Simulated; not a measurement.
# V/MgO/Au: conductance against the thickness of the layer, part 5 of 7

Wanted: T(E), the conductance and its decay constant for V/MgO/Au. The lower electrode is V bcc(001), the upper one Au fcc(001); the barrier is MgO rock salt(001) (non-polar). In the first transport cell, after relaxation, the nearest pair of electrode and barrier is V–O at 2.01 Å, along the normal, at the lower face and Au–Mg at 3.04 Å, along the normal, at the upper one. All share a net of side 3.005 Å, which strains the lower electrode by +0.8 %, the upper one by +2.2 % and the barrier by +0.0 %, against typed lattice constants near PBE's. The first steps treat the bulk electrodes alone.

PBE DFT, plane waves, PAW files (the session's first sound run).

So far, transmission at the Fermi level (a spin, zone mean): step 5 (the open system: T(E)) 1.6e-5. Also channels of the lower lead: step 5 2.41.

**6. Conductance, atomic planes in the barrier 2, gap between the electrodes 7.36 Å**

Level of this step: PBE DFT, plane waves, PAW files; ballistic transmission by layer matching between semi-infinite leads.

System of this step: V/MgO/Au. The cell holds 23 atoms: 11 V, 2 O, 2 Mg and 8 Au. Its edges and angles: a = 3.005 Å, b = 3.005 Å, c = 50.143 Å, α = 90.0°, β = 90.0°, γ = 90.0°. Regions: left electrode, 11 atoms (11 V); barrier, 4 atoms (2 O and 2 Mg); right electrode, 8 atoms (8 Au). Vacuum lies along c.

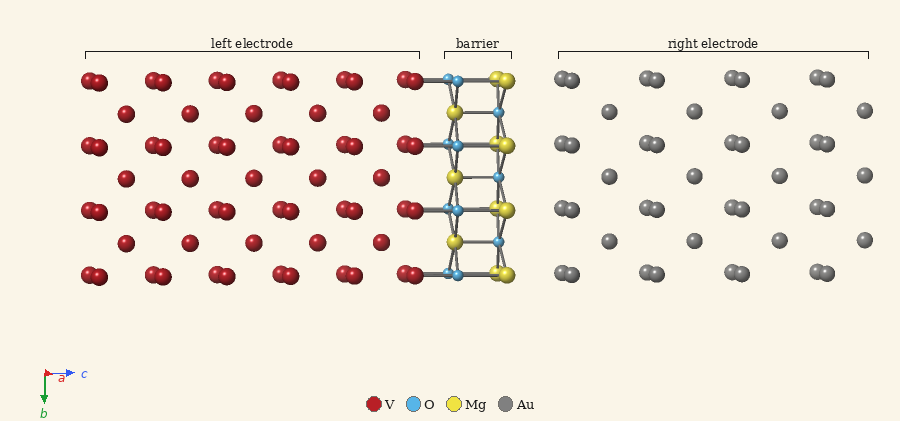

The cell of this step (vanadium red, oxygen blue, magnesium yellow, gold grey). 1×3×1 cells are drawn. Some periodic images of atoms are drawn too.

The conductance needs T(E) within ten thermal energies of the Fermi level, on steps under 1.5 kT, and a finer mesh (28×28), since the current can rest on few wavevectors.

File input.yaml:

```yaml
crystal:
  lattice:
    - [3.005, 0.0, 0.0]
    - [0.0, 3.005, 0.0]
    - [0.0, 0.0, 50.1432116834]
  atoms:
    - { symbol: V, position: [0.0, 0.0, 0.1396001525] }
    - { symbol: V, position: [0.5, 0.5, 0.1694356401] }
    - { symbol: V, position: [0.0, 0.0, 0.1992711276] }
    - { symbol: V, position: [0.5, 0.5, 0.2291066151] }
    - { symbol: V, position: [0.0, 0.0, 0.2589421027] }
    - { symbol: V, position: [0.5, 0.5, 0.2887775902] }
    - { symbol: V, position: [0.0, 0.0, 0.3186130778] }
    - { symbol: V, position: [0.5, 0.5, 0.3484485653] }
    - { symbol: V, position: [0.0, 0.0, 0.3782840528] }
    - { symbol: V, position: [0.5, 0.5, 0.4081195404] }
    - { symbol: V, position: [0.0, 0.0, 0.4350265746] }
    - { symbol: O, position: [0.0, 0.0, 0.4751863494] }
    - { symbol: Mg, position: [0.5, 0.5, 0.4768858571] }
    - { symbol: O, position: [0.5, 0.5, 0.5177520536] }
    - { symbol: Mg, position: [0.0, 0.0, 0.5210800652] }
    - { symbol: Au, position: [0.0, 0.0, 0.5817925815] }
    - { symbol: Au, position: [0.5, 0.5, 0.6214160237] }
    - { symbol: Au, position: [0.0, 0.0, 0.661246661] }
    - { symbol: Au, position: [0.5, 0.5, 0.7010772983] }
    - { symbol: Au, position: [0.0, 0.0, 0.7409079356] }
    - { symbol: Au, position: [0.5, 0.5, 0.7807385729] }
    - { symbol: Au, position: [0.0, 0.0, 0.8205692102] }
    - { symbol: Au, position: [0.5, 0.5, 0.8603998475] }
kpoints:
  mp_grid: { grid: [10, 10, 1] }
scf:
  occupations: { method: fermi_dirac, width: 0.1 }
  max_iter: 150
hamiltonian:
  xc: pbe
output:
  transmission:
    kmesh: [28, 28]
    e_range: [-0.26, 0.27]
    de: 0.0375
    leads: [[4, 5], [19, 20]]
```

Command:

```console
> dft run input.yaml --threads 4 --pin off --max-ram 12288MiB --backend cpu --events-out ev --progress --plain --runs-dir out
```

Numbers of over 12 decimals in the logs are rounded to 6 here.

What it wrote:

```text
[...]
Crystal: 23 atoms, lattice volume = 452.794 Å³
Basis set: ecut = 420 eV, 8687 PW (Γ)
Bands: 197, of which v1, the nominal top of the filled ones, is band 164 counted from 1 (163 counted from 0)
Symmetry: 8 space group operations
[...]
k-points: 21 of 100
[...]
SCF iter   1: F=—  HF=-142216.838820 eV  |F-HF|=—  |Δ(HF+E_count)|=         —  Δρ=2.68e-2  dr2=1.24e2  ethr=1.77e-3  ⟨swp⟩=6.3  Hψ=14779  notcnv=0  defer=3
[...]
SCF iter  11: F=-142216.304301 eV  HF=-142216.304301 eV  |F-HF|=1.38e-8  |Δ(HF+E_count)|=   1.69e-9  Δρ=1.06e-6  dr2=2.14e-8  ethr=3.06e-11  ⟨swp⟩=5.9  Hψ=9639  notcnv=0
SCF 1 converged in 11 iterations: F = -142216.304301 eV  dr2 = 2.14e-8
[...]
transmission: 420 of 4200 steps passed
transmission: 840 of 4200 steps passed
[...]
transmission: 4200 of 4200 steps passed
SCF converged after 11 iterations
Free energy (F): -142216.304301 eV
[...]
Internal energy: -142215.622874 eV  (E = F + TS)
E sigma→0 (E₀):  -142215.963588 eV
Entropy (-TS):   -0.681427 eV (-29.627 meV/atom)
Fermi energy:    11.298728 eV
[...]
--- Band table (eV; the first three rows and the last of 21) ---
  k-point 0: bands = [... 160 lower, 11.6005, 11.6687, 11.6687, 11.6883, 11.6883, 11.6984, 11.6984, 11.7259, ... 29 higher]
  k-point 1: bands = [... 160 lower, 11.3858, 11.4491, 11.4652, 11.5601, 11.5672, 11.6437, 11.6582, 11.7718, ... 29 higher]
  k-point 2: bands = [... 160 lower, 11.1266, 11.2637, 11.2820, 11.3270, 11.4204, 11.5817, 11.5956, 11.7346, ... 29 higher]
  k-point 20: bands = [... 160 lower, 11.5889, 12.3149, 12.3149, 12.6041, 12.6041, 12.8733, 13.4278, 13.4278, ... 29 higher]
--- Transmission ---
  basis      : 81 plane waves across, 35 finite elements along
  points     : 120, standing for a mesh of 28 x 28
  filling    : by the input's occupations and mesh, since the crystals that have channels conduct as metals do. If one of these is a semiconductor, that mesh has misplaced its level
[...]
filled         : 5.7 meV over the level at which it is neutral
    channels       : 2.544643e0 a spin
    conductance    : 2.1900e15 S/m² at 300 K; may be off by some 0.0 % by where its bands' edges are placed, 2.5 % from the k-mesh, 0.6 % from the distance to neutral
    slowest decay  : 0.0175 /Å at (0.3571, 0.2857)
[...]
filled         : 17.1 meV under the level at which it is neutral
    channels       : 1.011480e0 a spin
[...]
slowest decay  : 0.0394 /Å at (0.4643, 0.4286)
  junction   : crystal 0 to crystal 1, 14.43 to 35.45 Å
    transmission   : 5.153896e-3 a spin
    conductance    : 4.5856e12 S/m² at 300 K (4.3787e12 on every other point, 4.5573e12 on every other energy)
    error estimate : 0.6 % from the energy spacing and 19.9 % from band edges of the leads and from resonances (wavevectors taken as independent; lower de), 7.0 % from the k-mesh, 32.7 % from the steps of its leads' Hamiltonians or their offsets (lay more layers), 1.3 % from the distance to neutral
    resistance     : 2.1727e-1 Ω µm² beyond half of each lead's own
```

Elapsed: 3.9 min, on 4 threads of Arm Neoverse V2, shared host; peak memory 2.8 GiB.

This step gave:

```
free energy                                         : -142216.3043 eV
Fermi energy                                        : 11.30 eV
transmission at the Fermi level (a spin, zone mean) : 0.005154
channels of the lower lead                          : 2.545
channels of the upper lead                          : 1.011
potential step in the lower lead                    : 16.6 meV
ballistic conductance of the lower lead             : 2.19e15 S/m²
potential step in the upper lead                    : 11.6 meV
ballistic conductance of the upper lead             : 8.67e14 S/m²
junction conductance                                : 4.59e12 S/m²
error estimates by source, in the log's order       : 0.6, 19.9, 7, 32.7, 1.3 %
resistance-area product beyond the leads            : 0.2173 Ω um²
```

One spin. Transmission, zone mean against energy, zero at the Fermi level:

| energy (eV) | transmission, zone mean |
| --- | --- |
| -0.260 | 0.00683 |
| -0.223 | 0.00679 |
| -0.185 | 0.00620 |
| -0.147 | 0.00619 |
| -0.110 | 0.00555 |
| -0.072 | 0.00602 |
| -0.035 | 0.00545 |
| 0.003 | 0.00515 |
| 0.040 | 0.00518 |
| 0.077 | 0.00488 |
| 0.115 | 0.00496 |
| 0.152 | 0.00481 |
| 0.190 | 0.00471 |
| 0.228 | 0.00481 |
| 0.265 | 0.00468 |

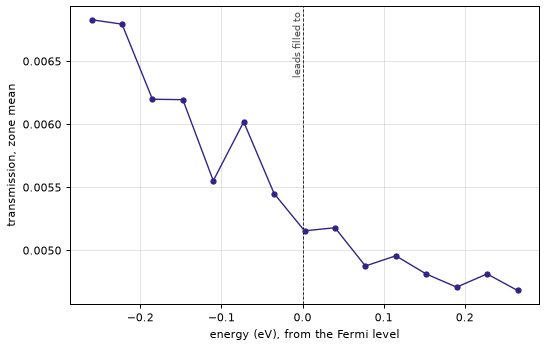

Transmission, zone mean against energy.

One spin. Table of open channels, zone mean by energy, zero at the Fermi level:

| energy (eV) | lower lead | upper lead |
| --- | --- | --- |
| -0.260 | 2.84 | 0.955 |
| -0.223 | 2.93 | 0.966 |
| -0.185 | 2.89 | 0.976 |
| -0.147 | 2.84 | 0.991 |
| -0.110 | 2.78 | 1.00 |
| -0.072 | 2.73 | 0.991 |
| -0.035 | 2.64 | 1.01 |
| 0.003 | 2.54 | 1.01 |
| 0.040 | 2.42 | 1.01 |
| 0.077 | 2.32 | 1.02 |
| 0.115 | 2.25 | 1.01 |
| 0.152 | 2.18 | 1.01 |
| 0.190 | 2.12 | 1.02 |
| 0.228 | 1.99 | 1.02 |
| 0.265 | 1.89 | 1.03 |

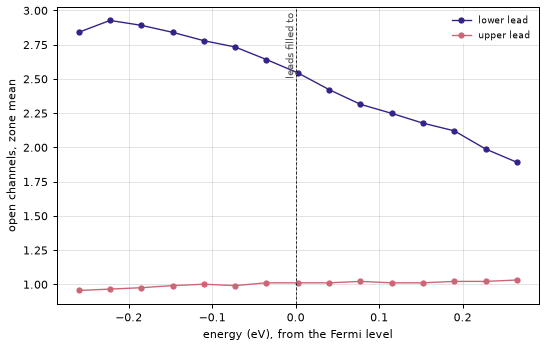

Open channels, zone mean, plotted against energy.

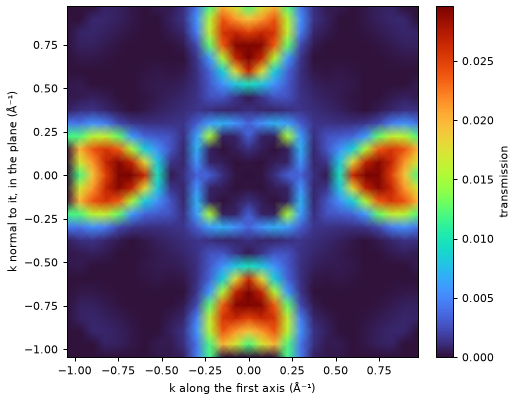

Transmission over k1 and k2. At 0.0025 eV from the Fermi level.

G = 4.6e12 S/m² (1/G = 0.218 Ω µm²). The largest error estimate is 33 %, from the leads' potential steps. In the worse lead the potential repeats within 17 meV, which the program lets pass, though it still puts 33 % of error on the junction's conductance through them. By hand, Landauer's formula with T at one energy: G = (e²/h) ΣT / A = 3.874e-5 S × 0.0103 / 9.030 Å² = 4.4e12 S/m², with T summed over both spins. The printed value averages T over the Fermi window and is 1.0 times this.

**7. Conductance, atomic planes in the barrier 3, gap between the electrodes 9.54 Å**

System of this step: V/MgO/Au. The cell holds 25 atoms: 11 V, 3 O, 3 Mg and 8 Au. Its edges and angles: a = 3.005 Å, b = 3.005 Å, c = 52.327 Å, α = 90.0°, β = 90.0°, γ = 90.0°. Regions: left electrode, 11 atoms (11 V); barrier, 6 atoms (3 O and 3 Mg); right electrode, 8 atoms (8 Au). Vacuum lies along c.

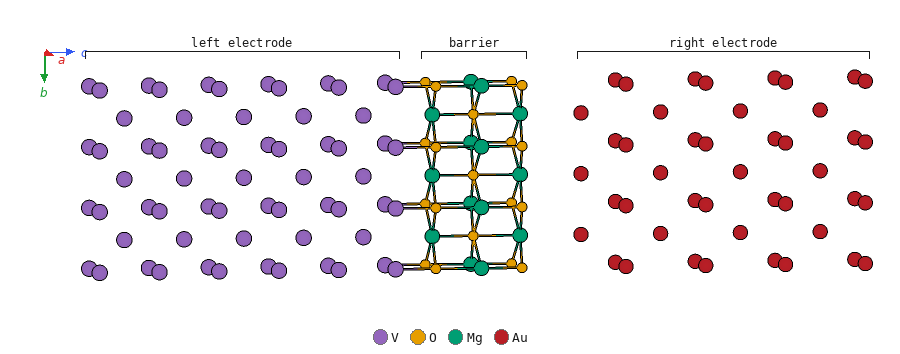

The cell of this step (vanadium purple, oxygen orange, magnesium teal, gold red). 1×3×1 cells are drawn. Some periodic images of atoms are drawn too.

Barrier layers are added or taken out in the middle, and the relaxed faces stay.

File input.yaml:

```yaml
crystal:
  lattice:
    - [3.005, 0.0, 0.0]
    - [0.0, 3.005, 0.0]
    - [0.0, 0.0, 52.326837285]
  atoms:
    - { symbol: V, position: [0.0, 0.0, 0.133774567] }
    - { symbol: V, position: [0.5, 0.5, 0.1623650044] }
    - { symbol: V, position: [0.0, 0.0, 0.1909554418] }
    - { symbol: V, position: [0.5, 0.5, 0.2195458793] }
    - { symbol: V, position: [0.0, 0.0, 0.2481363167] }
    - { symbol: V, position: [0.5, 0.5, 0.2767267541] }
    - { symbol: V, position: [0.0, 0.0, 0.3053171916] }
    - { symbol: V, position: [0.5, 0.5, 0.333907629] }
    - { symbol: V, position: [0.0, 0.0, 0.3624980664] }
    - { symbol: V, position: [0.5, 0.5, 0.3910885038] }
    - { symbol: V, position: [0.0, 0.0, 0.4168726938] }
    - { symbol: O, position: [0.0, 0.0, 0.4553565807] }
    - { symbol: Mg, position: [0.5, 0.5, 0.4569851671] }
    - { symbol: O, position: [0.5, 0.5, 0.4961924313] }
    - { symbol: Mg, position: [0.0, 0.0, 0.499029183] }
    - { symbol: O, position: [0.0, 0.0, 0.5378765063] }
    - { symbol: Mg, position: [0.5, 0.5, 0.5410656383] }
    - { symbol: Au, position: [0.5, 0.5, 0.5992445904] }
    - { symbol: Au, position: [0.0, 0.0, 0.6372145261] }
    - { symbol: Au, position: [0.5, 0.5, 0.6753830106] }
    - { symbol: Au, position: [0.0, 0.0, 0.7135514951] }
    - { symbol: Au, position: [0.5, 0.5, 0.7517199796] }
    - { symbol: Au, position: [0.0, 0.0, 0.789888464] }
    - { symbol: Au, position: [0.5, 0.5, 0.8280569485] }
    - { symbol: Au, position: [0.0, 0.0, 0.866225433] }
kpoints:
  mp_grid: { grid: [10, 10, 1] }
scf:
  occupations: { method: fermi_dirac, width: 0.1 }
  max_iter: 150
hamiltonian:
  xc: pbe
output:
  transmission:
    kmesh: [28, 28]
    e_range: [-0.26, 0.27]
    de: 0.0375
    leads: [[4, 5], [21, 22]]
```

What it wrote:

```text
[...]
Crystal: 25 atoms, lattice volume = 472.513 Å³
Basis set: ecut = 420 eV, 9039 PW (Γ)
Bands: 206, of which v1, the nominal top of the filled ones, is band 172 counted from 1 (171 counted from 0)
Symmetry: 8 space group operations
[...]
k-points: 21 of 100
[...]
SCF iter   1: F=—  HF=-144710.865744 eV  |F-HF|=—  |Δ(HF+E_count)|=         —  Δρ=2.47e-2  dr2=1.13e2  ethr=1.77e-3  ⟨swp⟩=6.7  Hψ=15360  notcnv=0  defer=2
[...]
SCF iter  11: F=-144710.360775 eV  HF=-144710.360775 eV  |F-HF|=1.30e-8  |Δ(HF+E_count)|=   6.08e-9  Δρ=1.60e-6  dr2=2.16e-8  ethr=2.92e-11  ⟨swp⟩=8.0  Hψ=10843  notcnv=0
SCF 1 converged in 11 iterations: F = -144710.360775 eV  dr2 = 2.16e-8
[...]
transmission: 456 of 4560 steps passed
transmission: 912 of 4560 steps passed
[...]
transmission: 4560 of 4560 steps passed
SCF converged after 11 iterations
Free energy (F): -144710.360775 eV
[...]
Internal energy: -144709.679390 eV  (E = F + TS)
E sigma→0 (E₀):  -144710.020082 eV
Entropy (-TS):   -0.681385 eV (-27.255 meV/atom)
Fermi energy:    11.237300 eV
[...]
--- Band table (eV; the first three rows and the last of 21) ---
  k-point 0: bands = [... 168 lower, 11.5382, 11.6052, 11.6052, 11.6249, 11.6249, 11.6364, 11.6364, 11.6644, ... 30 higher]
  k-point 1: bands = [... 168 lower, 11.3240, 11.3869, 11.4025, 11.4984, 11.5051, 11.5810, 11.5963, 11.7029, ... 30 higher]
  k-point 2: bands = [... 168 lower, 11.0642, 11.2018, 11.2190, 11.2645, 11.3572, 11.5187, 11.5340, 11.6721, ... 30 higher]
  k-point 20: bands = [... 168 lower, 11.5250, 12.2509, 12.2509, 12.5437, 12.5437, 12.8120, 13.3474, 13.3474, ... 30 higher]
--- Transmission ---
  basis      : 81 plane waves across, 38 finite elements along
  points     : 120, standing for a mesh of 28 x 28
[...]
filled         : 5.6 meV over the level at which it is neutral
    channels       : 2.544643e0 a spin
[...]
slowest decay  : 0.0171 /Å at (0.3571, 0.2857)
[...]
filled         : 15.3 meV under the level at which it is neutral
    channels       : 1.011480e0 a spin
[...]
slowest decay  : 0.0386 /Å at (0.4643, 0.4286)
  junction   : crystal 0 to crystal 1, 14.43 to 37.64 Å
    transmission   : 2.711312e-4 a spin
[...]
resistance     : 3.8570e0 Ω µm² beyond half of each lead's own
```

Elapsed: 4.1 min, on 4 threads; peak memory 2.9 GiB; 15 min of CPU time.

Numbers from this step:

```yaml
free_energy: -144710.3608 eV
fermi_energy: 11.24 eV
transmission_at_the_fermi_level_a_spin_zone_mean: 2.71e-4
potential_step_in_the_lower_lead: 16.5 meV
potential_step_in_the_upper_lead: 11.8 meV
ballistic_conductance_of_the_upper_lead: 8.68e14 S/m²
junction_conductance: 2.59e11 S/m²
error_estimates_by_source_in_the_log_s_order: 2.5, 61.3, 12.4, 49.9, 1.3 %
resistance_area_product_beyond_the_leads: 3.857 Ω um²
```

One spin. The transmission, zone mean by energy, zero at the Fermi level:

```csv
energy (eV),"transmission, zone mean"
-0.260,2.3e-4
-0.223,2.5e-4
-0.185,2.7e-4
-0.147,2.9e-4
-0.110,2.9e-4
-0.072,3.6e-4
-0.035,3.0e-4
0.003,2.7e-4
0.040,2.9e-4
0.077,2.6e-4
0.115,3.0e-4
0.152,2.8e-4
0.190,2.8e-4
0.228,3.2e-4
0.265,2.9e-4
```

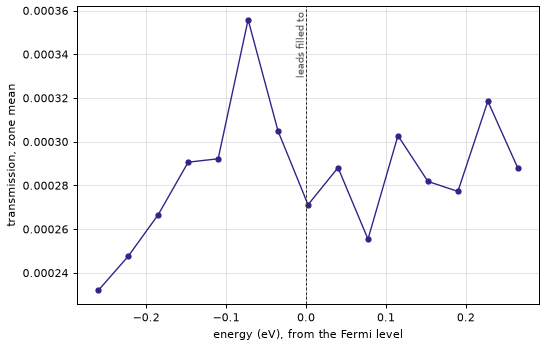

Transmission, zone mean, plotted against energy.

One spin. Open channels, zone mean against energy, zero at the Fermi level:

| energy (eV) | lower lead | upper lead |
| --- | --- | --- |
| -0.260 | 2.84 | 0.955 |
| -0.223 | 2.93 | 0.966 |
| -0.185 | 2.89 | 0.976 |
| -0.147 | 2.84 | 0.991 |
| -0.110 | 2.78 | 0.991 |
| -0.072 | 2.73 | 0.991 |
| -0.035 | 2.64 | 1.01 |
| 0.003 | 2.54 | 1.01 |
| 0.040 | 2.42 | 1.01 |
| 0.077 | 2.32 | 1.02 |
| 0.115 | 2.25 | 1.01 |
| 0.152 | 2.18 | 1.01 |
| 0.190 | 2.12 | 1.02 |
| 0.228 | 1.99 | 1.02 |
| 0.265 | 1.89 | 1.03 |

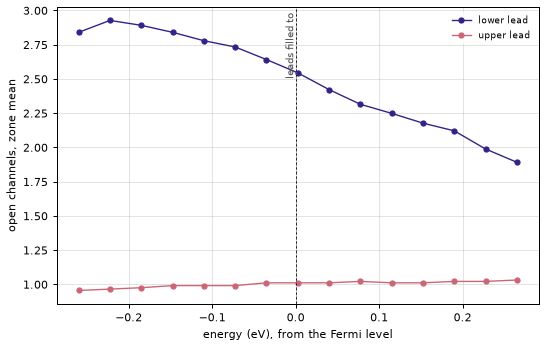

Open channels, zone mean, plotted against energy.

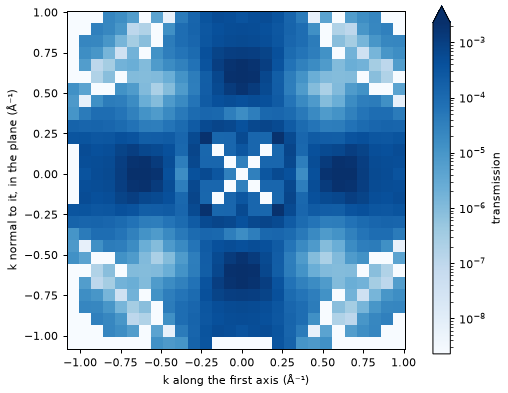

Transmission over k1 and k2. At 0.0025 eV from the Fermi level; zeros and values more than six decades under the largest are shown at that floor.

G = 2.6e11 S/m² (1/G = 3.86 Ω µm²), 0.057 times the step before of this kind. Apart from band edges and resonances, the largest error estimate is 50 %, from the leads' potential steps. For edges and narrow resonances that could lie between the energies solved the program puts 61 %, while dropping every other energy moves G by 2.5 %. In the worse lead the potential repeats within 16 meV, which the program lets pass, though it still puts 50 % of error on the junction's conductance through them.

**8. Conductance on a fine mesh, 27 atoms**

System of this step: V/MgO/Au. The cell holds 27 atoms: 11 V, 4 O, 4 Mg and 8 Au. Cell: a = 3.005 Å, b = 3.005 Å, c = 54.510 Å, α = 90.0°, β = 90.0°, γ = 90.0°. Regions: left electrode, 11 atoms (11 V); barrier, 8 atoms (4 O and 4 Mg); right electrode, 8 atoms (8 Au). Vacuum lies along c.

Barrier layers are added or taken out in the middle, and the relaxed faces stay.

File input.yaml:

```yaml
crystal:
  lattice:
    - [3.005, 0.0, 0.0]
    - [0.0, 3.005, 0.0]
    - [0.0, 0.0, 54.5104628866]
  atoms:
    - { symbol: V, position: [0.0, 0.0, 0.1284157138] }
    - { symbol: V, position: [0.5, 0.5, 0.1558608516] }
    - { symbol: V, position: [0.0, 0.0, 0.1833059894] }
    - { symbol: V, position: [0.5, 0.5, 0.2107511273] }
    - { symbol: V, position: [0.0, 0.0, 0.2381962651] }
    - { symbol: V, position: [0.5, 0.5, 0.2656414029] }
    - { symbol: V, position: [0.0, 0.0, 0.2930865408] }
    - { symbol: V, position: [0.5, 0.5, 0.3205316786] }
    - { symbol: V, position: [0.0, 0.0, 0.3479768164] }
    - { symbol: V, position: [0.5, 0.5, 0.3754219543] }
    - { symbol: V, position: [0.0, 0.0, 0.4001732596] }
    - { symbol: O, position: [0.0, 0.0, 0.4371155269] }
    - { symbol: Mg, position: [0.5, 0.5, 0.438678874] }
    - { symbol: O, position: [0.5, 0.5, 0.4762050464] }
    - { symbol: Mg, position: [0.0, 0.0, 0.4791491501] }
    - { symbol: O, position: [0.0, 0.0, 0.5163743752] }
    - { symbol: Mg, position: [0.5, 0.5, 0.51909749] }
    - { symbol: O, position: [0.5, 0.5, 0.5563886348] }
    - { symbol: Mg, position: [0.0, 0.0, 0.5594500139] }
    - { symbol: Au, position: [0.0, 0.0, 0.6152983849] }
    - { symbol: Au, position: [0.5, 0.5, 0.6517472893] }
    - { symbol: Au, position: [0.0, 0.0, 0.6883867888] }
    - { symbol: Au, position: [0.5, 0.5, 0.7250262883] }
    - { symbol: Au, position: [0.0, 0.0, 0.7616657878] }
    - { symbol: Au, position: [0.5, 0.5, 0.7983052872] }
    - { symbol: Au, position: [0.0, 0.0, 0.8349447867] }
    - { symbol: Au, position: [0.5, 0.5, 0.8715842862] }
kpoints:
  mp_grid: { grid: [10, 10, 1] }
scf:
  occupations: { method: fermi_dirac, width: 0.1 }
  max_iter: 150
hamiltonian:
  xc: pbe
output:
  transmission:
    kmesh: [28, 28]
    e_range: [-0.26, 0.27]
    de: 0.0375
    leads: [[4, 5], [23, 24]]
```

What it wrote:

```text
[...]
Crystal: 27 atoms, lattice volume = 492.231 Å³
Basis set: ecut = 420 eV, 9431 PW (Γ)
Bands: 216, of which v1, the nominal top of the filled ones, is band 180 counted from 1 (179 counted from 0)
Symmetry: 8 space group operations
[...]
k-points: 21 of 100
[...]
channels       : 2.544643e0 a spin
[...]
slowest decay  : 0.0172 /Å at (0.3571, 0.2857)
[...]
filled         : 14.5 meV under the level at which it is neutral
    channels       : 1.011480e0 a spin
[...]
slowest decay  : 0.0382 /Å at (0.4643, 0.4286)
  junction   : crystal 0 to crystal 1, 14.43 to 39.82 Å
    transmission   : 1.934906e-5 a spin
[...]
resistance     : 5.0031e1 Ω µm² beyond half of each lead's own
[key lines of the parts left out:]
SCF converged after 11 iterations
Free energy (F): -147204.437804 eV
Fermi energy:    11.185650 eV
```

Wall time 4.6 min (4 threads); peak memory 3.2 GiB; 16 min of CPU time.

G = 2.0e10 S/m² (1/G = 50.0 Ω µm²), 0.077 times the step before of this kind. Apart from band edges and resonances, the largest error estimate is 60 %, from the leads' potential steps. For edges and narrow resonances that could lie between the energies solved the program puts 136 %, while dropping every other energy moves G by 6.6 %. In the worse lead the potential repeats within 16 meV, which the program lets pass, though it still puts 60 % of error on the junction's conductance through them.

(Part 5 of 7 ends here.)

[Logs are printed without paths, hosts, clocks, repeated set-up lines and the standing remarks that a program may print on its own settings, such as how far it seeks lower states.]

[Hosts, paths, dates, database ids (printed as entryN), source tags and the programs' standing remarks are cut or masked in the printed files.]
